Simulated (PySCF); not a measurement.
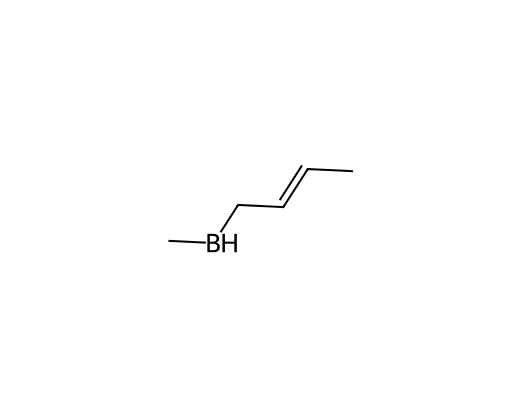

Source: calculation with PySCF.

Skeletal drawing of a molecule.

Q: Write the SMILES.

A: CBC/C=C/C

Q: What is the molecular formula?

A: C5H11B.

Q: An optimisation with PBE0-D3(BJ)/def2-SVP gave a structure of which point group?

A: C1. Other conformers may differ.

Run time: the PBE0-D3(BJ)/def2-SVP geometry optimisation behind this (17 atoms in its input) needed 61 s of wall time on one thread (processor not recorded).
